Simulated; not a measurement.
# Tl2Hg2SbPdCl8: a short molecular-dynamics run, part 2 of 2

Aim: set Tl2Hg2SbPdCl8 (a defect cell, 14 atoms, not relaxed) in motion for 60 steps of 1 fs under a Langevin thermostat at 300 K, and see how temperature, energy and positions respond.

DFT PBE, plane waves, PAW, scalar-relativistic, no spin polarisation. The steps go on from the part before.

## (4) The trajectory

The trajectory, every 3 steps (energies from step 0); msd is the mean square displacement from the start, the centre of mass held:

```
time (fs)  T (K)  potential energy change (meV/atom)  msd Cl (Å²)  msd Sb (Å²)  msd Tl (Å²)  msd Hg (Å²)
      0.0    279                                 0.0        0.000        0.000        0.000        0.000
      3.0    403                               -19.2        0.000        0.000        0.000        0.000
      6.0    698                               -62.3        0.001        0.000        0.000        0.000
      9.0   1042                              -111.0        0.004        0.001        0.000        0.000
     12.0   1294                              -150.6        0.008        0.003        0.001        0.000
     15.0   1478                              -178.9        0.015        0.006        0.001        0.000
     18.0   1640                              -198.8        0.025        0.010        0.002        0.001
     21.0   1632                              -212.4        0.039        0.015        0.002        0.001
     24.0   1571                              -221.9        0.054        0.021        0.003        0.001
     27.0   1576                              -228.2        0.072        0.028        0.004        0.002
     30.0   1679                              -232.6        0.093        0.036        0.005        0.002
     33.0   1651                              -235.2        0.117        0.045        0.005        0.003
     36.0   1649                              -235.6        0.144        0.054        0.006        0.004
     39.0   1652                              -234.0        0.173        0.064        0.008        0.004
     42.0   1546                              -230.5        0.203        0.073        0.009        0.005
     45.0   1455                              -224.5        0.236        0.084        0.010        0.006
     48.0   1295                              -216.8        0.269        0.094        0.012        0.008
     51.0   1175                              -208.3        0.302        0.103        0.013        0.009
     54.0   1050                              -199.3        0.333        0.112        0.015        0.010
     57.0    885                              -190.3        0.364        0.120        0.016        0.011
     60.0    799                              -181.4        0.392        0.128        0.017        0.012
```

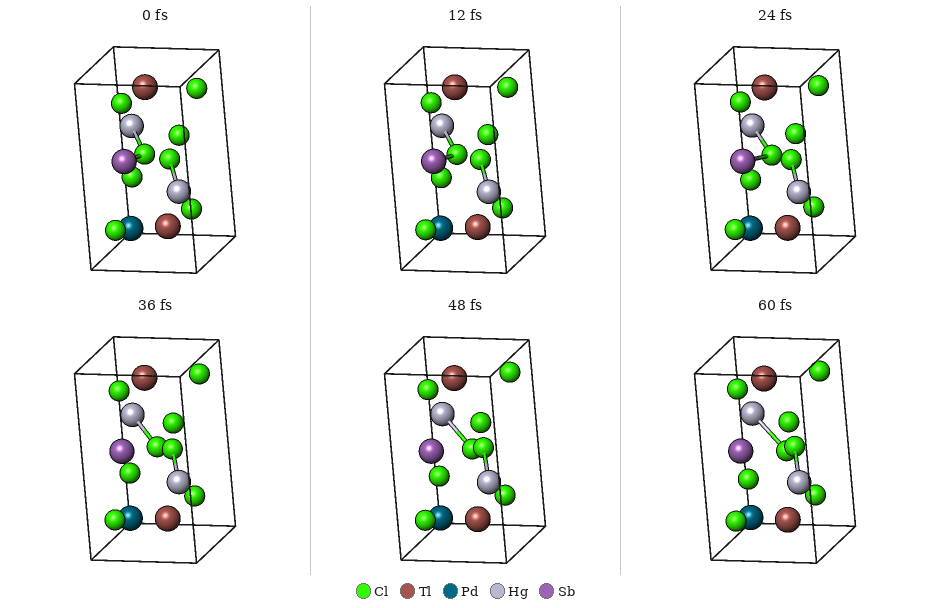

Six frames of the run, seen slightly off an axis. Each atom of the cell is drawn once. Atoms are followed across the cell's faces. Sticks are the contacts of the first frame, kept unless stretched by 40 %.

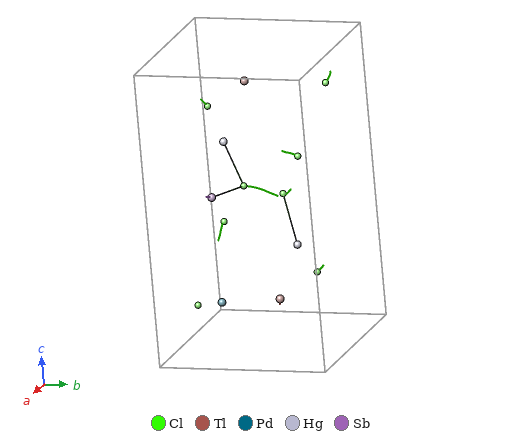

The track of every atom over the whole run, drawn from its starting place (pale balls).

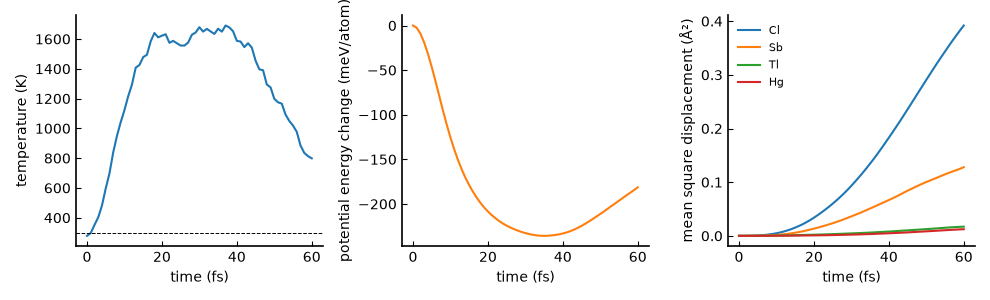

Traces against time; each panel has its own scale. The dashed line is the set temperature.

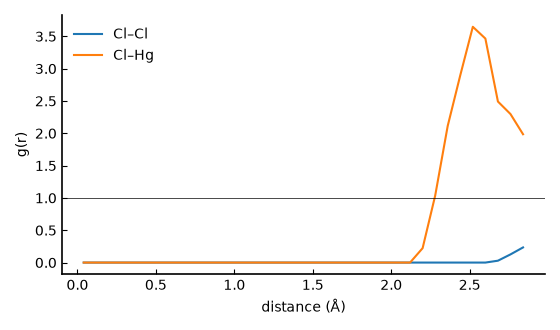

Pair distribution functions over the second half of the run, in bins of 0.08 Å, lightly smoothed, out to 2.9 Å.

First peaks of g(r) (not always the tallest), and, where a minimum follows, the mean number of second-named atoms round a first-named one up to the next minimum:

| pair | peak (Å) | height | minimum (Å) | neighbours |
| --- | --- | --- | --- | --- |
| Cl–Hg | 2.52 | 3.6 | - | - |

## (5) Snapshots as a file

Positions (Å) and forces (eV/Å):

```xyz
14
Lattice="5.802 3.494 -0.022 5.811 -3.509 -0.028 3.339 -0.012 -9.484" Properties=species:S:1:pos:R:3:forces:R:3 pbc="T T T" time_fs=9.0 T=1042 dE=-1.5535
Cl   12.879    0.038   -6.760   -1.138    0.974   -1.176
Cl    1.873   -0.025   -2.844    1.882    0.830    1.561
Tl    7.271   -0.134   -8.047    0.089    0.007   -0.215
Tl    7.539    0.043   -1.447   -0.049   -0.124    0.369
Pd    5.859   -3.498   -0.130    0.203   -0.167    1.010
Cl    5.653   -0.006   -4.592   -3.327   -4.801    1.826
Cl    9.245   -0.238   -4.900   -0.216   -0.300   -0.268
Hg    3.445   -0.106   -5.557   -0.285    0.007   -0.892
Hg   11.334    0.124   -3.790   -0.960   -0.075   -0.022
Cl   10.359    1.822   -8.273   -0.267    0.398   -0.544
Cl    4.683    1.814   -1.228    0.027   -0.104   -0.021
Cl    4.474   -1.982   -1.356    0.445    0.173    0.069
Cl   10.348   -1.854   -8.159   -0.399   -0.362   -0.669
Sb    7.164    1.445   -4.846    3.994    3.543   -1.028
14
Lattice="5.802 3.494 -0.022 5.811 -3.509 -0.028 3.339 -0.012 -9.484" Properties=species:S:1:pos:R:3:forces:R:3 pbc="T T T" time_fs=17.0 T=1584 dE=-2.6997
Cl   12.872    0.089   -6.802   -0.711    0.823   -0.805
Cl    1.918    0.016   -2.807    1.348    0.722    1.163
Tl    7.274   -0.126   -8.044    0.090    0.037   -0.163
Tl    7.533    0.050   -1.422   -0.081   -0.129    0.250
Pd    5.872   -3.484   -0.139    0.091   -0.461    0.838
Cl    5.522   -0.165   -4.517    0.435   -1.456    1.292
Cl    9.262   -0.255   -4.891   -0.534   -0.343   -0.349
Hg    3.448   -0.119   -5.563   -0.929   -0.068   -1.071
Hg   11.330    0.124   -3.784   -0.250   -0.192    0.200
Cl   10.379    1.843   -8.302   -0.289    0.363   -0.445
Cl    4.676    1.820   -1.237    0.113   -0.042    0.088
Cl    4.481   -2.020   -1.382    0.426    0.324    0.110
Cl   10.361   -1.880   -8.191   -0.389   -0.226   -0.522
Sb    7.210    1.481   -4.865    0.679    0.648   -0.586
14
Lattice="5.802 3.494 -0.022 5.811 -3.509 -0.028 3.339 -0.012 -9.484" Properties=species:S:1:pos:R:3:forces:R:3 pbc="T T T" time_fs=26.0 T=1556 dE=-3.1694
Cl   12.858    0.160   -6.845   -0.436    0.525   -0.442
Cl    1.996    0.074   -2.739    0.556    0.552    0.661
Tl    7.280   -0.117   -8.039    0.091    0.057   -0.125
Tl    7.525    0.054   -1.395   -0.084   -0.135    0.150
Pd    5.885   -3.470   -0.144   -0.136   -0.856    0.513
Cl    5.399   -0.366   -4.413    1.652   -0.411    1.025
Cl    9.273   -0.285   -4.886   -0.922   -0.442   -0.473
Hg    3.443   -0.133   -5.571   -1.140    0.034   -1.033
Hg   11.321    0.124   -3.779    0.639   -0.227    0.512
Cl   10.386    1.875   -8.342   -0.254    0.235   -0.285
Cl    4.667    1.836   -1.243    0.190   -0.041    0.186
Cl    4.506   -2.062   -1.413    0.336    0.520    0.196
Cl   10.354   -1.922   -8.248   -0.245    0.115   -0.272
Sb    7.259    1.529   -4.884   -0.247    0.073   -0.613
14
Lattice="5.802 3.494 -0.022 5.811 -3.509 -0.028 3.339 -0.012 -9.484" Properties=species:S:1:pos:R:3:forces:R:3 pbc="T T T" time_fs=34.0 T=1634 dE=-3.2986
Cl   12.843    0.231   -6.879   -0.399    0.287   -0.249
Cl    2.078    0.136   -2.666    0.029    0.320    0.230
Tl    7.284   -0.109   -8.032    0.090    0.055   -0.120
Tl    7.517    0.054   -1.372   -0.072   -0.146    0.074
Pd    5.898   -3.467   -0.146   -0.404   -1.125    0.139
Cl    5.313   -0.542   -4.307    1.769    0.020    0.722
Cl    9.266   -0.325   -4.900   -1.089   -0.463   -0.490
Hg    3.429   -0.144   -5.585   -0.647    0.281   -0.871
Hg   11.313    0.124   -3.775    1.109   -0.276    0.644
Cl   10.390    1.905   -8.383   -0.160    0.039   -0.079
Cl    4.671    1.847   -1.235    0.198   -0.110    0.194
Cl    4.532   -2.092   -1.442    0.249    0.627    0.332
Cl   10.346   -1.964   -8.293   -0.031    0.539    0.026
Sb    7.303    1.564   -4.899   -0.643   -0.049   -0.551
14
Lattice="5.802 3.494 -0.022 5.811 -3.509 -0.028 3.339 -0.012 -9.484" Properties=species:S:1:pos:R:3:forces:R:3 pbc="T T T" time_fs=43.0 T=1572 dE=-3.2026
Cl   12.828    0.311   -6.912   -0.499    0.121   -0.168
Cl    2.195    0.204   -2.587   -0.372    0.041   -0.153
Tl    7.288   -0.100   -8.024    0.082    0.042   -0.146
Tl    7.510    0.053   -1.347   -0.048   -0.163   -0.018
Pd    5.913   -3.469   -0.154   -0.908   -1.309   -0.446
Cl    5.244   -0.729   -4.173    1.467    0.549    0.147
Cl    9.232   -0.381   -4.923   -1.001   -0.391   -0.355
Hg    3.413   -0.154   -5.611    0.297    0.545   -0.591
Hg   11.314    0.121   -3.773    1.255   -0.458    0.591
Cl   10.378    1.941   -8.435    0.095   -0.317    0.283
Cl    4.666    1.840   -1.224    0.248   -0.079    0.194
Cl    4.561   -2.108   -1.470    0.155    0.592    0.587
Cl   10.336   -2.000   -8.344    0.256    1.039    0.420
Sb    7.352    1.596   -4.916   -1.027   -0.212   -0.343
14
Lattice="5.802 3.494 -0.022 5.811 -3.509 -0.028 3.339 -0.012 -9.484" Properties=species:S:1:pos:R:3:forces:R:3 pbc="T T T" time_fs=51.0 T=1175 dE=-2.9160
Cl   12.812    0.375   -6.946   -0.564    0.011   -0.121
Cl    2.293    0.272   -2.521   -0.576   -0.139   -0.357
Tl    7.294   -0.088   -8.016    0.068    0.030   -0.172
Tl    7.504    0.055   -1.326   -0.022   -0.184   -0.096
Pd    5.919   -3.477   -0.164   -1.222   -1.285   -0.815
Cl    5.208   -0.877   -4.071    1.195    1.140   -0.398
Cl    9.187   -0.433   -4.947   -0.801   -0.267   -0.195
Hg    3.393   -0.162   -5.629    0.995    0.812   -0.462
Hg   11.318    0.117   -3.767    1.246   -0.816    0.431
Cl   10.374    1.962   -8.472    0.312   -0.591    0.584
Cl    4.669    1.827   -1.203    0.249   -0.066    0.134
Cl    4.583   -2.117   -1.491    0.045    0.470    0.928
Cl   10.336   -2.015   -8.392    0.440    1.349    0.684
Sb    7.385    1.620   -4.933   -1.364   -0.464   -0.144
14
Lattice="5.802 3.494 -0.022 5.811 -3.509 -0.028 3.339 -0.012 -9.484" Properties=species:S:1:pos:R:3:forces:R:3 pbc="T T T" time_fs=60.0 T=799 dE=-2.5397
Cl   12.799    0.433   -6.980   -0.573   -0.098   -0.069
Cl    2.385    0.344   -2.449   -0.655   -0.269   -0.464
Tl    7.303   -0.076   -8.003    0.054    0.019   -0.184
Tl    7.496    0.056   -1.305    0.015   -0.208   -0.158
Pd    5.913   -3.497   -0.176   -1.059   -0.875   -0.706
Cl    5.209   -1.008   -3.977    0.902    1.953   -0.978
Cl    9.135   -0.496   -4.972   -0.592   -0.119   -0.048
Hg    3.376   -0.171   -5.642    1.524    1.117   -0.437
Hg   11.322    0.110   -3.760    1.244   -1.460    0.223
Cl   10.384    1.976   -8.496    0.442   -0.771    0.792
Cl    4.693    1.814   -1.170    0.121   -0.167   -0.033
Cl    4.614   -2.123   -1.499   -0.165    0.307    1.331
Cl   10.343   -2.011   -8.428    0.408    1.332    0.689
Sb    7.408    1.646   -4.944   -1.666   -0.761    0.043
```

## (6) Outcome

The summary covers parts 1 to 2.

| quantity | value |
| --- | --- |
| length | 60 steps of 1 fs |
| temperature, first and last step | 279 and 799 K |
| temperature, second half | mean 1364 K, from 799 to 1690 K |
| potential energy, second half | -218 meV/atom from the start |
| mean square displacement, second half | Cl 0.238, Sb 0.083, Tl 0.010, Hg 0.007 Å² |

In words: Against a set 300 K the second half averages 1364 K, going from 1679 to 799 K over that half; the potential energy of that half lies 218 meV/atom under the start, so the atoms have moved to lower-lying arrangements, and the energy set free heats the cell. The atom that moves most swings out by 1.37 Å (the median distance to the nearest neighbour, bonds to H left out, is 2.41 Å), and none ends a neighbour distance from its start. A run of 60 fs with 14 atoms shows the motion but fixes no equilibrium value.

The run behind this (14 atoms in its input) took 17 min of wall time on 2 threads (processor not recorded). Command: `dft run input.yaml --threads 2 --pin off --max-ram 2560MiB --backend cpu --events-out ev --progress --plain --runs-dir out`. The program was a development build.
